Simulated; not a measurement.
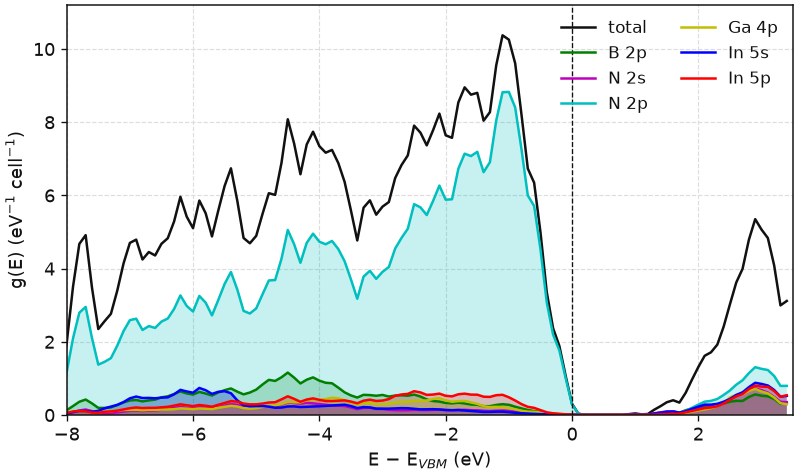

Density of states. Energies are counted from the top of the valence band. The partial curves are projected on Löwdin-orthogonalised atomic shells.

System: In3Ga2B3N8, space group P1, 16 atoms in the cell.

```
B N Ga In
1.0
    -5.13481    5.33851    0.58416
    -5.01713    0.70183    4.30724
    -0.53410    5.38857    4.47497
B N Ga In
3 8 2 3
Direct
  0.52613 0.55302 0.91198
  0.54077 0.02595 0.60069
  0.52935 0.50260 0.42354
  0.82063 0.91380 0.39049
  0.37147 0.79141 0.33757
  0.82605 0.38257 0.33104
  0.86760 0.89569 0.83243
  0.41070 0.30935 0.60578
  0.41395 0.84540 0.80376
  0.81601 0.40423 0.83320
  0.35931 0.40793 0.07992
  0.50867 0.04412 0.07922
  0.98727 0.98635 0.46302
  0.00560 0.97952 0.96139
  0.01422 0.47447 0.91028
  0.98146 0.49544 0.42385
```

Level of theory: DFT PBE, scalar-relativistic, plane waves, PAW, no spin polarisation, 6×6×7 k mesh, Gaussian smearing of 0.02 eV.

Q: Is there a gap at the Fermi level, and how wide?

A: There is a gap; over the k points computed it is 1.00 eV.

Q: Which states form the band edges?

A: By projected weight, the top eV of the valence band is N 2p almost alone; the bottom eV of the conduction band is In 5s (20 %), N 2s (20 %), N 2p (20 %) and B 2p (15 %).

The structure was built from a prototype or by substitution, so it need not be a known phase.

Timing: the PBE single point behind this (16 atoms in its input) took 76 s of wall time on 4 threads of Intel Xeon at 2.7 GHz, with a peak memory of 1.4 GiB. The command was `dft run input.yaml --threads 4 --pin off --max-ram 9216MiB --backend cpu --events-out ev --progress --plain --runs-dir out`. The host was shared, and the program was a development build.
